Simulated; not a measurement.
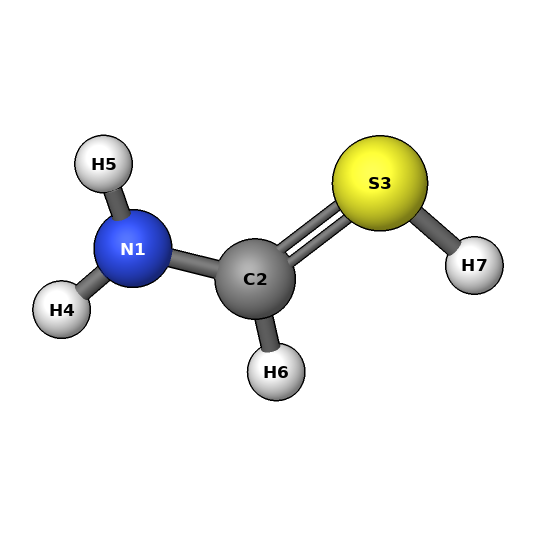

The questions are on Mulliken charges. The species has charge +1 and is a spin singlet. The computed structure is the end point of a PBE0-D4/def2-TZVP optimisation. No frequency run is at hand to confirm it as a minimum. Level of theory: RKS PBE0-D4/def2-TZVP.

Q: Which atom carries the highest charge (most positive or least negative)?

A: H4 (0.32 e).

Q: And the lowest?

A: N1 (−0.28 e).

List the Mulliken charges.

| atom | value (e) |
| --- | --- |
| N1 | −0.28 |
| C2 | 0.07 |
| S3 | 0.12 |
| H4 | 0.32 |
| H5 | 0.31 |
| H6 | 0.23 |
| H7 | 0.23 |

Mulliken values depend strongly on the basis set and can even reverse the polarity of a bond.

Cost: the PBE0-D4/def2-TZVP relaxation behind this (7 atoms in its input) took 12 s on 2 threads of Arm Neoverse V1. The host was shared with other jobs. The program was a development build.
